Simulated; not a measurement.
**Sn2TeO (built on the sites of a database entry of SnO): phonon inputs changed**

Aim: a phonon run on Sn2TeO (built on the sites of a database entry of SnO) at the usual settings, then tests of other inputs against it.

Main program and level: unnamed code; DFT PBEsol, scalar-relativistic, plane waves, PAW.

The structure was built from a prototype and need not be the compound's stable phase.

### 1. The starting structure

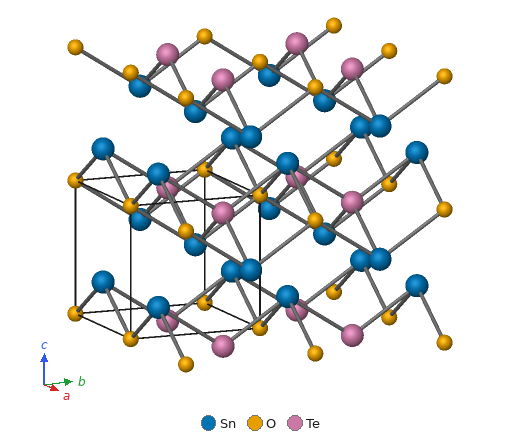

The cell as given, slightly off an axis (tin blue, oxygen orange, tellurium pink). 2×2×2 cells are drawn. Some periodic images of atoms are drawn too.

### 2. Modes at Γ

The cell comes from relaxations at this level that are not shown. The zone centre comes first: it holds the modes that light can see, as far as symmetry allows. No field response is asked, since the mesh shows no gap.

The input, input.yaml:

```yaml
crystal:
  lattice:
    - [4.6545958854, 0.0, 0.0]
    - [0.0, 4.6545958854, 0.0]
    - [0.0, 0.0, 4.4974265172]
  atoms:
    - { symbol: Sn, position: [0.5, 0.0, 0.3328754615] }
    - { symbol: Sn, position: [0.0, 0.5, 0.6671245385] }
    - { symbol: O, position: [0.0, 0.0, 0.0] }
    - { symbol: Te, position: [0.5, 0.5, 0.0] }
kpoints:
  mp_grid: { grid: [12, 12, 12] }
hamiltonian:
  xc: pbesol
scf:
  occupations: { method: methfessel_paxton, width: 0.2 }
output:
  eigenvalues: true
phonons:
  method: dfpt
```

Started as:

```bash
$ dft run input.yaml --threads 4 --pin off --max-ram 14336MiB --backend cpu --events-out ev --progress --plain --runs-dir out
```

Numbers of over 12 decimals in the logs are rounded to 6 here.

Log:

```text
zone centre: on kpoints.mp_grid the ground state, and the responses unless they are solved on pairs of k-points, stand on 343 of the mesh's 1728 k-points, reduced under 4 symmetry operations, with k and −k counted as one. Each operation leaves every solved displacement unchanged or reverses it
Engine: dft, aarch64-unknown-linux-gnu
Pseudopotentials: kind: paw
Pseudopotential: Sn, paw, valence charge 14, recommended cutoff 420 eV (normal), Sn.paw
Pseudopotential: O, paw, valence charge 6, recommended cutoff 420 eV (normal), O.paw
Pseudopotential: Te, paw, valence charge 16, recommended cutoff 420 eV (normal), Te.paw
Functional definition: PBEsol
  exchange = pbesol_x
  correlation = pbesol_c
Crystal: 4 atoms, lattice volume = 97.438 Å³
Basis set: ecut = 420 eV, 1895 PW (Γ), exchange–correlation on 64×64×64 points (8 copies of the dense FFT grid, shifted against one another)
Bands: 30, of which v1, the nominal top of the filled ones, is band 25 counted from 1 (24 counted from 0)
Symmetry: 8 space group operations
k-points: 343 of 1728 (irreducible under 4 space group operations, time reversal used)
Non-local potential: Sn, projectors of the file, l = 0: 2, l = 1: 2, l = 2: 2, l = 3: 2
Non-local potential: O, projectors of the file, l = 0: 2, l = 1: 2, l = 2: 1
Non-local potential: Te, projectors of the file, l = 0: 2, l = 1: 2, l = 2: 2, l = 3: 2
PAW form: soft (Blöchl's): semilocal exchange-correlation on the pseudo side does not see the compensation charge
PAW frozen core: Sn, regenerated for the run's functional, and the local potential with it (the file was generated under x = pbe(κ = 0.804, μ = 0.219515), c = pbe(β = 0.066725))
PAW frozen core: O, regenerated for the run's functional, and the local potential with it (the file was generated under x = pbe(κ = 0.804, μ = 0.219515), c = pbe(β = 0.066725))
PAW frozen core: Te, regenerated for the run's functional, and the local potential with it (the file was generated under x = pbe(κ = 0.804, μ = 0.219515), c = pbe(β = 0.066725))
PAW one-centre angular grid: Sn, 590 points (default); XC on 64 Gauss nodes
PAW one-centre angular grid: O, 110 points (default); XC on 64 Gauss nodes
PAW one-centre angular grid: Te, 590 points (default); XC on 64 Gauss nodes
Initial density: superposition of atomic densities (neutral atoms: chi_scale 0, normalization atom), corrected by the library's trained network
Initial wavefunctions: pseudopotential atomic-orbital guess
Functional: x = pbesol(κ = 0.804, μ = 0.123457), c = pbesol(β = 0.046)
SCF iter   1: F=—  HF=-19359.391617 eV  |F-HF|=—  |Δ(HF+E_count)|=         —  Δρ=1.04e-2  dr2=1.10e-1  ethr=1.77e-3  ⟨swp⟩=6.6  Hψ=45886  notcnv=0
preconditioner: auto → Kerker (q_TF=auto, 2.441 Å⁻¹)  [metal: Δε(μ)=0.094 eV  Ē_g=16.268 eV  σ=0.200 eV  W_gap=0.39  n_scr=26 (ndim 8)  ℏωp=23.8 eV  f_vac=0.000  D(μ)=0.61/eV (n_scr^D=0)]
SCF iter   2: F=—  HF=-19359.375979 eV  |F-HF|=—  |Δ(HF+E_count)|=   1.56e-2  S|Δr|=    0.00e0  Δρ=4.85e-3  dr2=2.62e-2  ethr=2.19e-4  ⟨swp⟩=1.0  Hψ=13034  notcnv=0
SCF iter   3: F=—  HF=-19359.372244 eV  |F-HF|=—  |Δ(HF+E_count)|=   3.73e-3  S|Δr|=    0.00e0  Δρ=6.53e-4  dr2=6.36e-4  ethr=5.23e-5  ⟨swp⟩=2.1  Hψ=12430  notcnv=0
SCF iter   4: F=—  HF=-19359.372135 eV  |F-HF|=—  |Δ(HF+E_count)|=   1.09e-4  S|Δr|=    0.00e0  Δρ=3.45e-4  dr2=1.38e-4  ethr=1.27e-6  ⟨swp⟩=2.0  Hψ=18538  notcnv=0
SCF iter   5: F=—  HF=-19359.372068 eV  |F-HF|=—  |Δ(HF+E_count)|=   6.75e-5  S|Δr|=    0.00e0  Δρ=1.10e-4  dr2=2.85e-5  ethr=2.75e-7  ⟨swp⟩=2.1  Hψ=16783  notcnv=0
SCF iter   6: F=—  HF=-19359.372061 eV  |F-HF|=—  |Δ(HF+E_count)|=   6.34e-6  S|Δr|=    0.00e0  Δρ=4.90e-5  dr2=4.51e-6  ethr=5.69e-8  ⟨swp⟩=3.0  Hψ=18874  notcnv=0
SCF iter   7: F=—  HF=-19359.372061 eV  |F-HF|=—  |Δ(HF+E_count)|=   2.77e-7  S|Δr|=    0.00e0  Δρ=9.10e-6  dr2=1.62e-7  ethr=9.02e-9  ⟨swp⟩=2.2  Hψ=17897  notcnv=0
SCF iter   8: F=—  HF=-19359.372061 eV  |F-HF|=—  |Δ(HF+E_count)|=   4.01e-8  S|Δr|=    0.00e0  Δρ=5.17e-6  dr2=3.42e-8  ethr=3.24e-10  ⟨swp⟩=2.0  Hψ=18639  notcnv=0
SCF iter   9: F=—  HF=-19359.372061 eV  |F-HF|=—  |Δ(HF+E_count)|=   1.07e-8  S|Δr|=    0.00e0  Δρ=1.56e-6  dr2=3.71e-9  ethr=6.85e-11  ⟨swp⟩=2.0  Hψ=16937  notcnv=0
SCF iter  10: F=—  HF=-19359.372061 eV  |F-HF|=—  |Δ(HF+E_count)|=  1.02e-10  S|Δr|=    0.00e0  Δρ=3.96e-7  dr2=3.56e-10  ethr=7.43e-12  ⟨swp⟩=2.9  Hψ=17009  notcnv=0
SCF iter  11: F=—  HF=-19359.372061 eV  |F-HF|=—  |Δ(HF+E_count)|=  2.91e-11  S|Δr|=    0.00e0  Δρ=1.05e-7  dr2=1.64e-11  ethr=1.00e-12  ⟨swp⟩=2.0  Hψ=12055  notcnv=0
SCF iter  12: F=-19359.372061 eV  HF=-19359.372061 eV  |F-HF|=0.00e0  |Δ(HF+E_count)|=    0.00e0  S|Δr|=    0.00e0  Δρ=4.46e-8  dr2=2.69e-12  ethr=1.00e-12  ⟨swp⟩=9.8  Hψ=53671  notcnv=0
SCF 1 converged in 12 iterations: F = -19359.372061 eV  dr2 = 2.69e-12
  greatest PAW one-centre occupation: 0.998 electrons in one spin orbital (limit 2), on the Te atom at site 3 (counted from 0), in its partial waves of l = 2
DFPT response loops at Γ: preconditioner auto → Kerker (q_TF=auto, 2.441 Å⁻¹) (partly filled bands, converged f_vac=0.000); β = 1.00, the filter's whole step (`scf.mixing.beta` (0.50) is not read by the response loops under this deck's `scf.mixing.preconditioner`; to damp them name `kerker` or `kerker_dos`, under which they read `scf.mixing.beta`, and type it under 1.00, their step now; both keys bind the ground state too); Broyden in place of MSR1
SCF converged after 12 iterations
Stability not checked: this state was not tested for a lower state beside it, because cold or Methfessel-Paxton smearing, or corrected tetrahedra, fill the levels in a way that the test cannot read (fill_not_monotonic; see scf.lower_state_search)
Free energy (F): -19359.372061 eV
Harris-Foulkes:  -19359.372061 eV  (|F-HF|=0.00e0)
Internal energy: -19359.376616 eV  (E = F + TS)
E sigma→0 (E₀):  -19359.373200 eV
Entropy (-TS):   0.004556 eV (1.139 meV/atom)
Fermi energy:    8.970285 eV
--- Per-component energies (eV) ---
  E_band       = -456.270792
  E_kinetic    = 723.707482
  E_local      = -3376.864077  (includes V_loc(G=0)·N_el)
  E_nonlocal   = -320.781280
  E_hartree    = 2012.924972
  E_xc         = -954.785947
  E_vxc        = -391.022815  (∫ρ·V_xc dr)
  E_paw        = -12861.945991  (= ΣΔE_a)
  E_vpaw       = -1117.162081  (= ΣTr[D̂ρ^β])
  E_aug_tail   = 0.002076  (compensation charges beyond the density's cutoff)
  E_ewald      = -4582.613634
  E_core_change = 0.979783  (= ΣΔE_core)
  E_smearing   = 0.004556  (= −TS)
  E_closure    = -0.000000  (closes the sum)
  Σ components = -19359.372061   (vs F -19359.372061, Δ=0.00e0)
--- Band table (eV; the first three rows and the last of 343) ---
  k-point 0: bands = [... 21 lower, 7.3994, 7.9155, 7.9461, 7.9461, 10.4133, 12.0360, 12.0360, 12.6785, ... 1 higher]
  k-point 1: bands = [... 21 lower, 7.4970, 7.8641, 7.9458, 7.9458, 10.3804, 11.6765, 11.6765, 12.4861, ... 1 higher]
  k-point 2: bands = [... 21 lower, 7.7328, 7.7752, 7.9404, 7.9404, 10.1913, 11.0190, 11.0190, 12.1563, ... 1 higher]
  k-point 342: bands = [... 21 lower, 5.3740, 5.7812, 8.7453, 8.7453, 10.6810, 12.0878, 14.7003, 15.0211, ... 1 higher]
--- Phonons (Γ-DFPT): 7 representative perturbations + reference, on 343 of 1728 k-points (Σ response iterations 21) ---
  k mesh reduced under 4 symmetry operations, with k and −k counted as one. Each operation leaves every solved displacement unchanged or reverses it
  ASR residual: 1.157e-5 → 0.000e0 eV/Å²; symmetrization residual: 1.111e-5 eV/Å²
  ASR residual per site (eV/Å²): 1.16e-5 1.16e-5 9.56e-6 4.90e-6
  Γ frequencies (cm⁻¹): -174.34 -174.34 -62.41 0.00 0.00 0.00 66.10 66.10 110.13 170.98 190.64 190.64
  non-analytic LO–TO correction: not included (Born effective charges unavailable; polar crystals: no LO–TO splitting at Γ)
```

It took 3.6 min on 4 threads of Arm Neoverse V1, shared host; peak memory 3.3 GiB; 13 min of CPU time.

In the SCF lines HF is the Harris–Foulkes energy and dr2 the Hartree energy of the density residual, in eV; the loop may stop once dr2 is under the threshold and the program's other checks hold. Hψ counts applications of the Hamiltonian.

This step gave:

| Quantity | Value |
| --- | --- |
| volume per atom | 24.36 Å³ |
| gap on the k-mesh | 0 eV |
| sum-rule residual before enforcement | 1.16e-5 eV/Å² |
| point group | -42m |
| highest optical mode at the zone centre (no LO-TO term) | 190.6 cm⁻¹ |
| lowest optical zone-centre mode | -174.3 cm⁻¹ |

Patterns of degenerate modes are one choice out of their space. Modes at Γ, with each element's share of the kinetic energy (negative means imaginary):

```csv
mode,frequency (cm⁻¹),symmetry,Sn %,O %,Te %
1,-174.3,E,38,60,2
2,-174.3,E,38,60,2
3,-62.4,B2,7,93,0
4,0.0,acoustic,62,4,33
5,0.0,acoustic,62,4,33
6,0.0,acoustic,62,4,33
7,66.1,E,39,35,25
8,66.1,E,39,35,25
9,110.1,A1,100,0,0
10,171.0,B2,31,3,66
11,190.6,E,60,1,39
12,190.6,E,60,1,39
```

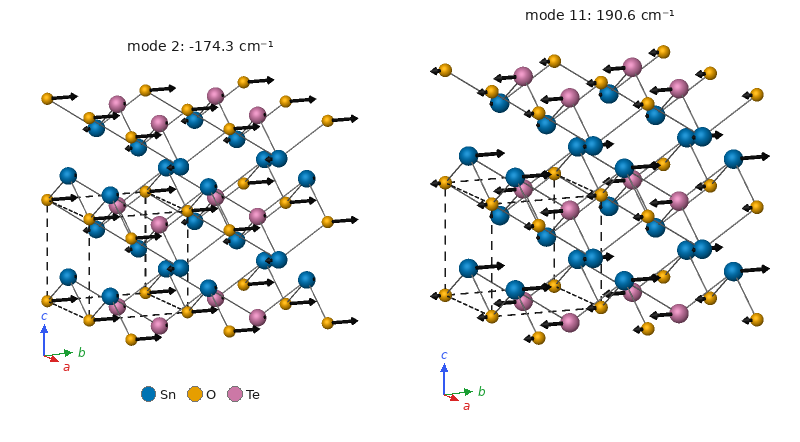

Displacement patterns of modes 2 and 11 at Γ; arrows are exaggerated. 2×2×2 cells are drawn. Some periodic images of atoms are drawn too.

Before it was imposed, the acoustic sum rule was missed by 1.2e-5 eV/Å². Small misses are needed for a sound result but don't prove that mesh and cutoff are converged. The lowest optical mode is imaginary, 174.3i cm⁻¹, so the energy falls along it.

### 3. Response at finite wavevector

Stability and thermal properties need the whole zone. Linear response on a 2×2×2 q mesh gives force constants as far as a supercell of that size would.

Edit input.yaml of step 2 so:

```diff
@@ -20 +20,9 @@
   method: dfpt
+  qmesh: [2, 2, 2]
+  temperatures: { t_max: 1000, t_step: 50 }
+  qpath:
+    path:
+      - [[0.0, 0.0, 0.0], [0.0, 0.5, 0.0], [0.5, 0.5, 0.0], [0.0, 0.0, 0.0], [0.0, 0.0, 0.5], [0.0, 0.5, 0.5], [0.5, 0.5, 0.5], [0.0, 0.0, 0.5]]
+      - [[0.0, 0.5, 0.0], [0.0, 0.5, 0.5]]
+      - [[0.5, 0.5, 0.0], [0.5, 0.5, 0.5]]
+    npoints: 10
```

Log:

```text
Warning: phonons: the dynamical matrix that this run interpolates holds no multipole term above the dipole-dipole one, and a site of this crystal is no centre of inversion, so its interpolated transverse optical and acoustic branches and sound speeds can stay off near Gamma, and the density of states and the thermodynamics with them. What a run solves at a wave vector of phonons.qpoints, Gamma apart, where the deck admits one, is free of this, and under fd what a larger phonons.supercell samples
[...]
Crystal: 4 atoms, lattice volume = 97.438 Å³
Basis set: ecut = 420 eV, 1895 PW (Γ), exchange–correlation on 64×64×64 points (8 copies of the dense FFT grid, shifted against one another)
Bands: 30, of which v1, the nominal top of the filled ones, is band 25 counted from 1 (24 counted from 0)
Symmetry: 8 space group operations
k-points: 196 of 1728 (time reversal used)
[...]
SCF iter   1: F=—  HF=-19359.391610 eV  |F-HF|=—  |Δ(HF+E_count)|=         —  Δρ=1.04e-2  dr2=1.10e-1  ethr=1.77e-3  ⟨swp⟩=6.6  Hψ=26283  notcnv=0
[...]
SCF iter  12: F=-19359.372061 eV  HF=-19359.372061 eV  |F-HF|=3.64e-12  |Δ(HF+E_count)|=  3.64e-12  S|Δr|=    0.00e0  Δρ=4.52e-8  dr2=2.76e-12  ethr=1.00e-12  ⟨swp⟩=9.7  Hψ=30595  notcnv=0
SCF 1 converged in 12 iterations: F = -19359.372061 eV  dr2 = 2.76e-12
[...]
iter 1 solved again at ethr=3.18e-7 eV; its pass at ethr=3.10e-3 eV (dr2=1.59e-4 eV) is discarded
SCF iter   1: F=—  HF=-19359.372060 eV  |F-HF|=—  |Δ(HF+E_count)|=         —  Δρ=1.15e-6  dr2=1.98e-9  ethr=3.18e-7  ⟨swp⟩=3.1  Hψ=43374  notcnv=0
eigensolver tolerance schedule: the retry pair's looser diagonalisation over-reported the residual by 80358.98 of it (diagonalisation noise at an unbounded share of the residual, at the tolerance the schedule requests for it); recorded, not acted on — ethr = c·dr2/N_el stays at c = 1.0e-1
[...]
SCF iter   2: F=—  HF=-19359.372061 eV  |F-HF|=—  |Δ(HF+E_count)|=   1.25e-6  S|Δr|=    0.00e0  Δρ=4.09e-7  dr2=1.96e-10  ethr=3.96e-12  ⟨swp⟩=4.1  Hψ=17148  notcnv=0
[...]
SCF iter   6: F=-19359.372061 eV  HF=-19359.372061 eV  |F-HF|=1.09e-11  |Δ(HF+E_count)|=  1.09e-11  S|Δr|=    0.00e0  Δρ=6.88e-8  dr2=7.04e-12  ethr=1.00e-12  ⟨swp⟩=3.2  Hψ=10865  notcnv=0
SCF 2 converged in 6 iterations: F = -19359.372061 eV  dr2 = 7.04e-12
phonons: the bands overlap, so this run is a metal and interpolates without the dipole-dipole term. If the crystal is really an insulator or semiconductor, its LO-TO splitting is missing
NSCF: frozen V_eff on 196 k-points
[...]
DFPT response loops at q = (0, 0, 0) (fractional): preconditioner auto → Kerker (q_TF=auto, 2.441 Å⁻¹) (partly filled bands, converged f_vac=0.000); β = 1.00, the filter's whole step (`scf.mixing.beta` (0.50) is not read by the response loops under this deck's `scf.mixing.preconditioner`; to damp them name `kerker` or `kerker_dos`, under which they read `scf.mixing.beta`, and type it under 1.00, their step now; both keys bind the ground state too); Broyden in place of MSR1
[...]
SCF converged after 12 iterations
[...]
Free energy (F): -19359.372061 eV
[...]
Internal energy: -19359.376616 eV  (E = F + TS)
E sigma→0 (E₀):  -19359.373200 eV
Entropy (-TS):   0.004556 eV (1.139 meV/atom)
Fermi energy:    8.970285 eV
[...]
--- Band table (eV; the first three rows and the last of 196) ---
  k-point 0: bands = [... 21 lower, 7.3994, 7.9155, 7.9461, 7.9461, 10.4133, 12.0360, 12.0360, 12.6785, ... 1 higher]
  k-point 1: bands = [... 21 lower, 7.4970, 7.8641, 7.9458, 7.9458, 10.3804, 11.6765, 11.6765, 12.4861, ... 1 higher]
  k-point 2: bands = [... 21 lower, 7.7328, 7.7752, 7.9404, 7.9404, 10.1913, 11.0190, 11.0190, 12.1563, ... 1 higher]
  k-point 195: bands = [... 21 lower, 5.3740, 5.7812, 8.7453, 8.7453, 10.6810, 12.0878, 14.7003, 15.0211, ... 1 higher]
--- Phonons (Γ-DFPT): 7 representative perturbations + reference (Σ response iterations 21) ---
  ASR residual: 1.254e-5 → 0.000e0 eV/Å²; symmetrization residual: 1.093e-5 eV/Å²
  ASR residual per site (eV/Å²): 1.25e-5 1.25e-5 8.97e-6 5.03e-6
[...]
--- Phonons (arbitrary-q DFPT): 6 irreducible q on the 2×2×2 mesh ---
  q = [0.0000, 0.0000, 0.0000] (star 1, of the zone-centre solve; hermiticity 2.37e-6, symmetrization 4.89e-12): -174.34 -174.34 -62.41 -0.00 -0.00 0.00 66.10 66.10 110.13 170.98 190.64 190.64
  q = [0.0000, 0.0000, -0.5000] (star 1, 7 solved perturbations in 2107 linear systems a pass and spin channel, the states on 343 of 1728 k-point pairs; hermiticity 8.08e-6, symmetrization 2.99e-7): -166.56 -166.56 35.94 35.94 48.31 78.76 87.64 87.64 119.64 176.51 193.61 193.61
  q = [0.0000, -0.5000, 0.0000] (star 2, 12 solved perturbations on 343 of 1728 k-point pairs; hermiticity 1.08e-6, symmetrization 3.09e-8): -145.94 -141.28 -42.28 -20.87 22.64 59.53 77.64 105.08 165.64 168.94 195.25 208.18
[...]
sum rule: each row above includes the acoustic sum rule's correction from the zone centre's row sums; it moved no ω² by more than (0.39 cm⁻¹)²
  mesh force constants: q→R imaginary residual 1.23e-17; ASR residual 1.254e-5 → 0.000e0 eV/Å²; symmetrization residual 5.329e-15 eV/Å²
  interpolated dispersion: 93 rows × 12 modes
  density of states and harmonic sums: on the 14×14×14 q-mesh, interpolated from the force constants of a 2×2×2 supercell (no non-analytic term)
  largest difference from the sums on the solved wave vectors: F 5.53e-2 eV, S 6.49e-5 and C_V 9.73e-6 eV/K
  zero-point energy: 0.059527 eV/cell   skipped modes (ω ≤ 0): 1146, of them read as no rigid motion or as one in doubt: 1143 (4.012e0 modes/cell left out, lowest -219.18 cm⁻¹)   left out of the sums: 3.34e-1 of the cell's modes: C_V's classical limit lies that fraction below 3 k_B per atom; for a crystal, a wire or a layer, F and S can be off by more, and a phonons.interpolated_qmesh denser along its periods is the remedy for the sampling
```

It took 21 min on 4 threads; peak memory 2.7 GiB; 82 min of CPU time.

Numbers from this step:

| Quantity | Value |
| --- | --- |
| sum-rule residual before enforcement | 1.25e-5 eV/Å² |
| lowest frequency on the path | -219.2 cm⁻¹ |
| highest frequency on the path or at a solved wavevector | 208.2 cm⁻¹ |
| lowest mode on the q mesh (acoustic modes at Γ apart) | -219.2 cm⁻¹ |

Frequencies (cm⁻¹) solved at each irreducible wavevector; negative means imaginary. Frequencies by wavevector, by row:

```csv
q in reciprocal lattice units,star,mode 1,mode 2,mode 3,mode 4,mode 10,mode 11,mode 12
0 0 0,1,-174.3,-174.3,-62.4,0,171,190.6,190.6
0 0 -0.5,1,-166.6,-166.6,35.9,35.9,176.5,193.6,193.6
0 -0.5 0,2,-145.9,-141.3,-42.3,-20.9,168.9,195.2,208.2
0 -0.5 -0.5,2,-160.1,-140.5,-80.8,-23.3,179.9,190.9,194.6
-0.5 -0.5 0,1,-202,-164.7,-164.7,-53.1,165.5,165.7,190.4
-0.5 -0.5 -0.5,1,-219.2,-181.4,-181.4,-57.6,162.9,162.9,197.8
```

Symmetry leaves 6 wavevectors to solve. The lowest mode among them, the acoustic zeros apart, lies at q = (-0.5, -0.5, -0.5) and is imaginary, 219.2i cm⁻¹, so the energy falls along it.

[end of part 1 of 2]

[Logs are printed without paths, hosts, clocks, repeated set-up lines and the standing remarks that a program may print on its own settings, such as how far it seeks lower states.]

[Hosts, paths, dates, database ids (printed as entryN), source tags and the programs' standing remarks are cut or masked in the printed files.]
